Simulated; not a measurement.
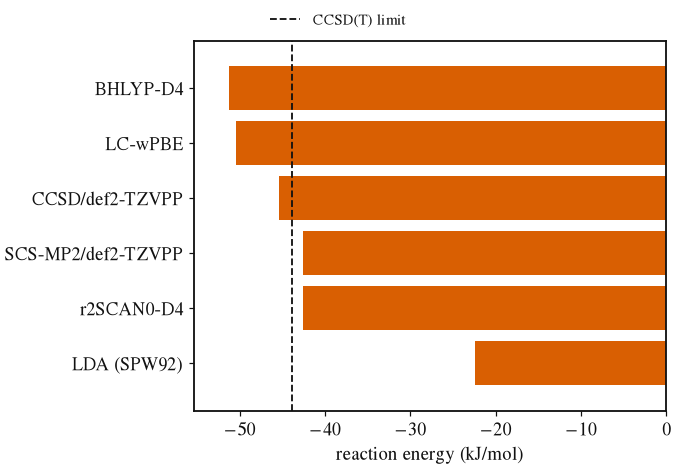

Electronic reaction energy of C₂H₅CdCl (C[CH2][Cd][Cl]) + SiH₄O (O[SiH3]) → CdSiH₃OCl ([SiH3][O][Cd][Cl]) + C₂H₆ (CC) (SMILES in brackets) at several levels (functionals in def2-TZVPP unless a basis is named), isolated molecules at PBE0-D4 triple-zeta geometries, minima by their frequencies, no zero-point or thermal terms. The line is frozen-core CCSD(T) at the basis limit (MP2 extrapolated from triple and quadruple zeta, plus CCSD(T) less MP2 in a smaller set). No dispersion term is added to LC-wPBE. The distance of CCSD/def2-TZVPP and SCS-MP2/def2-TZVPP to the limit includes basis error. Core potentials past Kr.

### Which level comes closest to the line (CCSD(T) limit), and which misses most?

Closest SCS-MP2/def2-TZVPP (−42.6 kJ/mol) and r2SCAN0-D4 (−42.6 kJ/mol), against −43.9 kJ/mol; farthest LDA (SPW92) (−22.4 kJ/mol).

### What range do the values span, the line included?

From −51.3 kJ/mol (BHLYP-D4) to −22.4 kJ/mol (LDA (SPW92)).

Caveats: outer-core shells are correlated without core-valence functions, which makes the correlated values less sure; one conformer of each flexible molecule.
